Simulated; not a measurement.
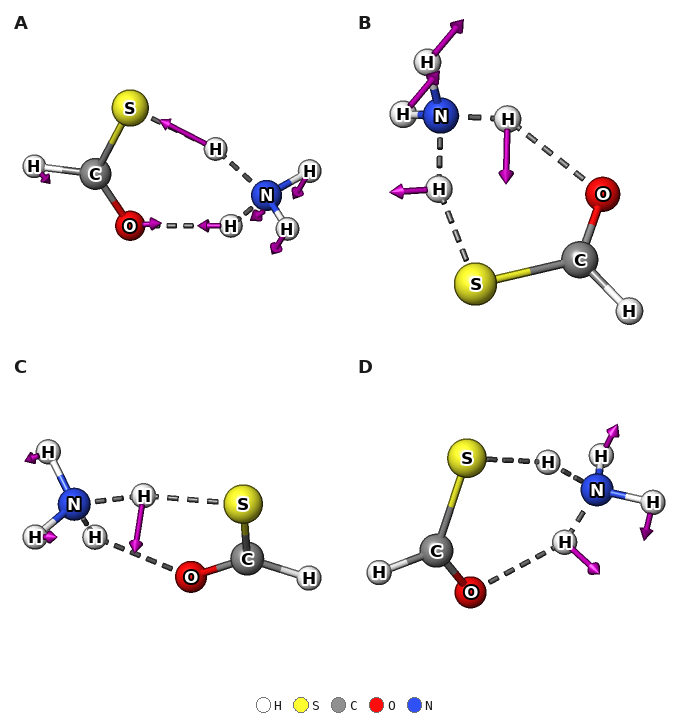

4 normal modes of one molecule or complex, as arrows. Broken sticks mark bonds that form or break. Harmonic vibrations computed with RKS PBE0-D4/def2-TZVP at a stationary point of the same level. It is a saddle point of order 1.

Match the panels to the wavenumbers 334 cm⁻¹, 608 cm⁻¹, 1361 cm⁻¹, 1675 cm⁻¹.

Answer. A: 334 cm⁻¹
B: 608 cm⁻¹
C: 1361 cm⁻¹
D: 1675 cm⁻¹

Time and hardware: the PBE0-D4/def2-TZVP vibrational analysis behind this (9 atoms in its input) took 1.9 min of wall time on 4 threads (processor not recorded). The program was a development build.
